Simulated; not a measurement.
**BaIr2P2: single-point calculation**

- system: BaIr2P2 (5 atoms in the cell)
- method: DFT PBE, scalar-relativistic, plane waves, PAW, no spin polarisation

It belongs to a series of runs on one base structure; here: states of the whole zone by energy, transport at constant relaxation time. Figures and captions count atoms from 1; the log counts them from 0 in places.

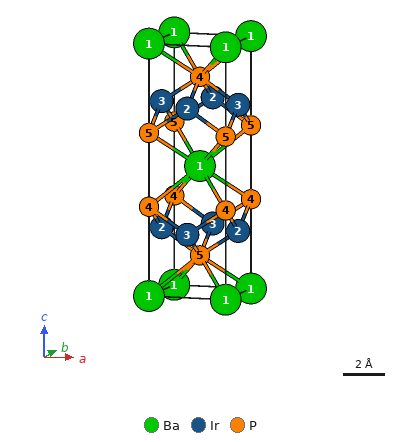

The input geometry (ball-and-stick view of the cell 2 times as large as that of the calculation, set on its symmetry axes, seen slightly off an axis; atoms are numbered from 1 in the order of the input). An atom can appear more than once, as a periodic image. Near neighbours in the periodic cell (some may lie outside the picture): Ba has 8 P at 3.34 Å; Ir has 4 P at 2.37 Å; P has 4 Ba at 3.34 Å and 4 Ir at 2.37 Å.

### The input
```yaml
crystal:
  lattice:
    - [-1.9785303142, 1.9785303142, 6.2509225055]
    - [1.9785303142, -1.9785303142, 6.2509225055]
    - [1.9785303142, 1.9785303142, -6.2509225055]
  atoms:
    - { symbol: Ba, position: [0.0, 0.0, 0.0] }
    - { symbol: Ir, position: [0.75, 0.25, 0.5] }
    - { symbol: Ir, position: [0.25, 0.75, 0.5] }
    - { symbol: P, position: [0.3537209737, 0.3537209737, 0.0] }
    - { symbol: P, position: [0.6462790263, 0.6462790263, 0.0] }
basis:
  ecutwfc: 420
  ecutrho_ratio: 4
kpoints:
  mp_grid: { grid: [10, 10, 10] }
hamiltonian:
  xc: pbe
scf:
  occupations: { method: gaussian, width: 0.05 }
output:
  forces: true
  stress: true
  eigenvalues: true
  states_by_energy: { minimum_broadening: 0.05 }
```

Machine: 8 threads of AMD EPYC (Zen 3), 32 GiB of memory available, shared host.

Launched with:
```bash
dft run input.yaml --threads 8 --pin off --max-ram 15360MiB --backend cpu --events-out ev --progress --plain --runs-dir out
```

### What the program printed
```
basis.fft_grid_basis auto: the FFT boxes are laid along the combinations [[1, 0, 1], [0, 1, 1], [0, 0, 1]] of the cell's own vectors, 3.957, 3.957 and 6.849 Å long. The dense box has 27×27×48 points. Along the cell's own vectors, as sized, it would have 48×48×48, 3.16 times as many. Of the 16 symmetry operations that the crystal satisfies within crystal.symmetry.tolerance (time reversal apart; of a slab, those that keep its plane) the dense box along the cell's own vectors carries 16, and the one as laid loses 12 of those. basis.fft_grid_basis: typed keeps the cell's own vectors: state it where this run's energies or levels are differenced outside the engine with another run's, or held beside a run that keeps those vectors.
Engine: dft, x86_64-unknown-linux-gnu
Pseudopotentials: kind: paw
Pseudopotential: Ba, paw, valence charge 10, recommended cutoff 420 eV (normal), Ba.paw
Pseudopotential: Ir, paw, valence charge 17, recommended cutoff 420 eV (normal), Ir.paw
Pseudopotential: P, paw, valence charge 5, recommended cutoff 420 eV (normal), P.paw
Functional definition: PBE
  parameter kappa = 0.804
  parameter beta = 0.06672455060314922
  exchange = pbe_x(kappa = kappa, mu = beta*pi^2/3)
  correlation = pbe_c(beta = beta)
Crystal: 5 atoms, lattice volume = 97.879 Å³
Basis set: ecut = 420 eV, 1937 PW (Γ), FFT grids on a1+a3, a2+a3, a3, exchange–correlation on 54×54×96 points (8 copies of the dense FFT grid, shifted against one another)
Bands: 33, of which v1, the nominal top of the filled ones, is band 27 counted from 1 (26 counted from 0)
Symmetry: 16 space group operations
Space group: I4/mmm (ITA 139), of the structure as read, at distance tolerance 4.6e-5 Å
k-points: 102 of 1000
Non-local potential: Ba, projectors of the file, l = 0: 3, l = 1: 2, l = 2: 2, l = 3: 2
Non-local potential: Ir, projectors of the file, l = 0: 3, l = 1: 2, l = 2: 2, l = 3: 1
Non-local potential: P, projectors of the file, l = 0: 2, l = 1: 2, l = 2: 2
PAW form: soft (Blöchl's): semilocal exchange-correlation on the pseudo side does not see the compensation charge
PAW one-centre angular grid: Ba, 194 points (default); XC on 64 Gauss nodes
PAW one-centre angular grid: Ir, 590 points (default); XC on 64 Gauss nodes
PAW one-centre angular grid: P, 110 points (default); XC on 64 Gauss nodes
Initial density: superposition of atomic densities (neutral atoms: chi_scale 0, normalization atom), corrected by the library's trained network
Initial wavefunctions: pseudopotential atomic-orbital guess
Functional: x = pbe(κ = 0.804, μ = 0.2195149727645171), c = pbe(β = 0.06672455060314922)
SCF iter   1: F=—  HF=-31335.811327 eV  |F-HF|=—  |Δ(HF+E_count)|=         —  Δρ=2.53e-3  dr2=8.03e-3  ethr=1.77e-3  ⟨swp⟩=7.7  Hψ=16131  notcnv=0  defer=3
preconditioner: auto → Kerker (q_TF=auto, 2.471 Å⁻¹)  [metal: Δε(μ)=0.011 eV  Ē_g=8.722 eV  σ=0.050 eV  W_gap=0.12  n_scr=32 (ndim 8)  ℏωp=22.5 eV  f_vac=0.000  D(μ)=3.28/eV (n_scr^D=32)]
SCF iter   2: F=—  HF=-31335.810980 eV  |F-HF|=—  |Δ(HF+E_count)|=   3.47e-4  Δρ=1.29e-3  dr2=1.87e-3  ethr=1.49e-5  ⟨swp⟩=2.0  Hψ=6990  notcnv=0  defer=30
SCF iter   3: F=—  HF=-31335.811152 eV  |F-HF|=—  |Δ(HF+E_count)|=   1.72e-4  Δρ=3.43e-4  dr2=4.36e-4  ethr=3.47e-6  ⟨swp⟩=2.0  Hψ=3771  notcnv=0  defer=30
SCF iter   4: F=—  HF=-31335.811107 eV  |F-HF|=—  |Δ(HF+E_count)|=   4.45e-5  Δρ=1.49e-4  dr2=5.60e-5  ethr=8.07e-7  ⟨swp⟩=2.0  Hψ=4685  notcnv=0  defer=30
SCF iter   5: F=—  HF=-31335.811114 eV  |F-HF|=—  |Δ(HF+E_count)|=   6.82e-6  Δρ=2.79e-5  dr2=9.66e-7  ethr=1.04e-7  ⟨swp⟩=2.0  Hψ=5444  notcnv=0  defer=30
SCF iter   6: F=-31335.811114 eV  HF=-31335.811114 eV  |F-HF|=5.07e-9  |Δ(HF+E_count)|=   6.06e-8  Δρ=7.14e-6  dr2=6.32e-8  ethr=1.85e-10  ⟨swp⟩=9.9  Hψ=20861  notcnv=0
SCF 1 converged in 6 iterations: F = -31335.811114 eV  dr2 = 6.32e-8
  greatest PAW one-centre occupation: 1.000 electrons in one spin orbital (limit 2), on the Ir atom at site 2 (counted from 0), in its partial waves of l = 0
```

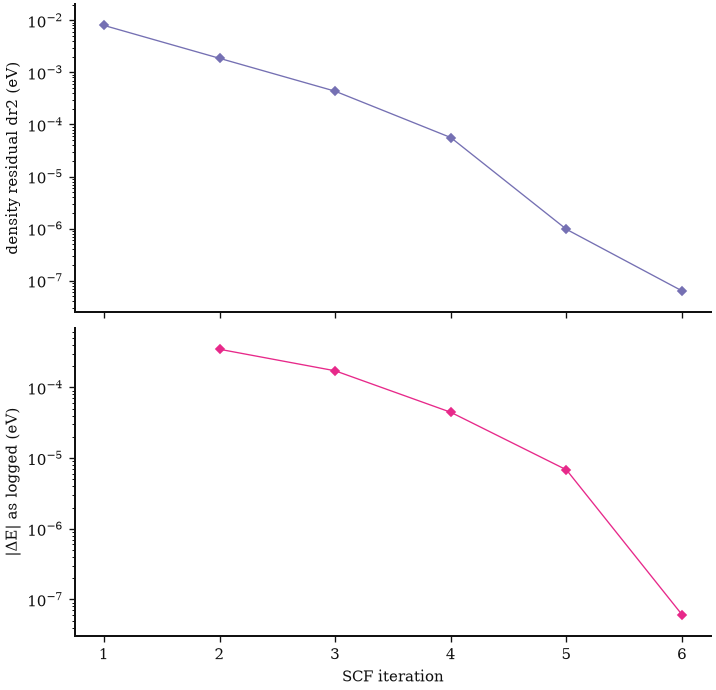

Convergence of the self-consistent field: density residual dr2 and size of the energy change against the SCF iteration. The residual falls at every step.

```
NSCF: frozen V_eff on 8 k-points
SCF converged after 6 iterations
Free energy (F): -31335.811114 eV
Harris-Foulkes:  -31335.811114 eV  (|F-HF|=5.07e-9)
Internal energy: -31335.806812 eV  (E = F + TS)
E sigma→0 (E₀):  -31335.808963 eV
Entropy (-TS):   -0.004302 eV (-0.860 meV/atom)
Fermi energy:    14.834922 eV
--- Per-component energies (eV) ---
  E_band       = -457.629252
  E_kinetic    = 1566.373741
  E_local      = -5411.471347  (includes V_loc(G=0)·N_el)
  E_nonlocal   = 268.584731
  E_hartree    = 2249.146095
  E_xc         = -831.637984
  E_vxc        = -863.638786  (∫ρ·V_xc dr)
  E_paw        = -24812.075783  (= ΣΔE_a)
  E_vpaw       = -515.766331  (= ΣTr[D̂ρ^β])
  E_aug_tail   = 0.000133  (compensation charges beyond the density's cutoff)
  E_ewald      = -4364.726397
  E_smearing   = -0.004302  (= −TS)
  E_closure    = 0.000000  (closes the sum)
  Σ components = -31335.811114   (vs F -31335.811114, Δ=0.00e0)
--- Forces (eV/Å), atoms counted from 1 ---
  atom   1  Ba    -0.00000000    -0.00000000     0.00000000
  atom   2  Ir     0.00000000     0.00000000     0.00000000
  atom   3  Ir     0.00000000     0.00000000     0.00000000
  atom   4  P      0.00000000     0.00000000    -0.00014967
  atom   5  P      0.00000000     0.00000000     0.00014967
  max |Σ_I F_I| component: 6.07e-18 eV/Å
--- Stress (GPa, compression-positive) ---
        3.094184       0.000000      -0.000000
        0.000000       3.094184      -0.000000
        0.000000       0.000000       3.145645
  P = ⅓ Tr σ = 3.1113 GPa (31.113 kbar)
--- Band table (eV; the first three rows and the last of 102) ---
  k-point 0: bands = ["-77.9669", "-77.9371", "-35.1206", "-35.1206", "-34.8339", "-34.8339", "-34.7583", "-34.6917", "-13.2109", "1.1190", "1.3028", "1.7876", "1.7876", "3.2470", "7.7209", "8.5424", "8.5424", "8.6795", "8.9596", "10.5897", "10.5897", "12.0259", "12.2969", "13.5924", "13.8441", "13.8441", "14.9477", "15.4977", "16.4767", "16.6544", "17.2456", "17.2456", "18.7376"]
  k-point 1: bands = ["-77.9655", "-77.9385", "-35.1243", "-35.0910", "-34.8655", "-34.8311", "-34.7550", "-34.6948", "-13.1980", "1.1790", "1.2217", "1.7170", "1.9644", "3.2427", "7.8811", "8.3407", "8.6965", "8.9441", "8.9535", "10.1601", "10.6833", "12.0324", "12.3632", "13.2880", "13.4474", "13.4551", "15.0157", "15.4904", "16.2950", "16.7223", "17.1884", "17.5124", "18.9929"]
  k-point 2: bands = ["-77.9618", "-77.9423", "-35.1340", "-35.0130", "-34.9478", "-34.8240", "-34.7464", "-34.7028", "-13.1646", "1.0848", "1.3312", "1.5389", "2.3877", "3.2303", "7.5812", "8.7798", "9.0601", "9.1192", "9.1472", "9.4958", "10.7435", "11.8372", "12.2894", "12.6676", "12.7388", "12.7908", "15.0613", "15.5949", "15.6216", "16.5281", "17.8133", "18.1410", "18.8916"]
  k-point 101: bands = ["-77.9669", "-77.9371", "-35.1206", "-35.1206", "-34.8338", "-34.8338", "-34.7582", "-34.6917", "-13.2094", "0.4525", "1.7964", "1.7964", "2.5437", "2.7560", "7.8538", "8.4050", "8.4050", "8.5732", "8.6809", "10.6620", "10.6620", "11.7602", "13.3747", "13.6129", "13.8482", "14.2085", "14.2085", "15.4977", "16.0277", "17.2208", "17.2208", "18.5927", "18.8396"]
```

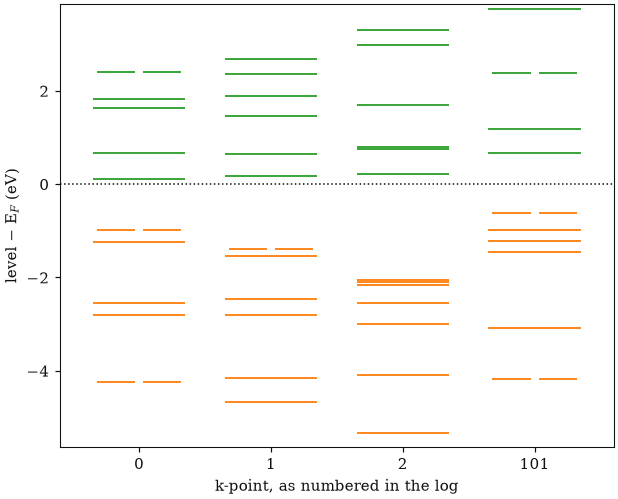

Kohn–Sham levels near the Fermi level (dotted) at the few k-points that the log prints; levels within 0.02 eV of each other stand side by side. The system is metallic on the full mesh.

### Results in brief

```csv
quantity,value
outcome,converged
space group (tolerance 0.01 Å),I4/mmm (139)
electrons treated,54
free energy,−31335.8111 eV
Fermi energy,14.835 eV
gap on the k-point mesh,none (metallic)
pressure,3.11 GPa
largest force (length of the vector),under 0.001 eV/Å
wall time,1.9 min (CPU time 15 min)
peak memory,1.5 GiB
```

Spin–orbit coupling is left out, which matters for Ir.
